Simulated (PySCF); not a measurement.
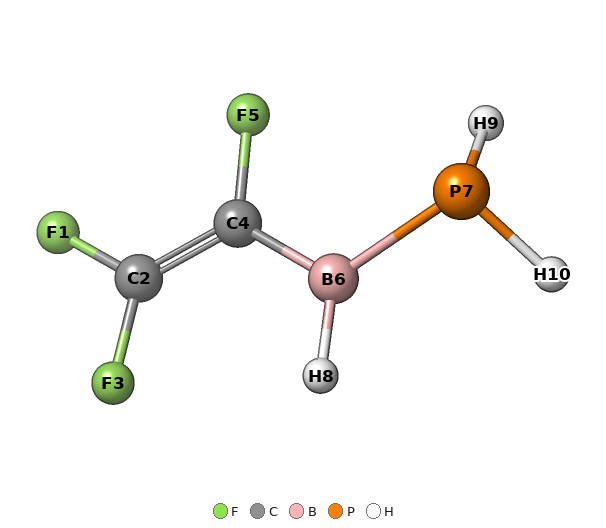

The geometry was computed by an optimisation with PBE0-D3(BJ)/def2-SVP. No frequency run is at hand to confirm it as a minimum. Electric field gradients from the ground-state density, B3LYP/6-31G* (PySCF 2.14.0), non-relativistic apart from any core potentials.

Give the largest field-gradient component, the quadrupole coupling constant and the asymmetry for 11B at B6 (Q = 40.59 mb), 2H at H8 (Q = 2.86 mb), 2H at H9 (Q = 2.86 mb), 2H at H10 (Q = 2.86 mb).

```json
{"atom": "B6", "V_zz (a.u.)": "0.428", "e²qQ/h (MHz)": "4.08", "η": "0.13"}
{"atom": "H8", "V_zz (a.u.)": "0.198", "e²qQ/h (MHz)": "0.133", "η": "0.05"}
{"atom": "H9", "V_zz (a.u.)": "0.183", "e²qQ/h (MHz)": "0.123", "η": "0.09"}
{"atom": "H10", "V_zz (a.u.)": "0.184", "e²qQ/h (MHz)": "0.124", "η": "0.10"}
```

The B3LYP/6-31G* indirect spin-spin coupling run behind this (10 atoms in its input) took 16 s of wall time on one thread of Arm Neoverse V1, with a peak memory of 0.59 GiB. The host was shared with other jobs.
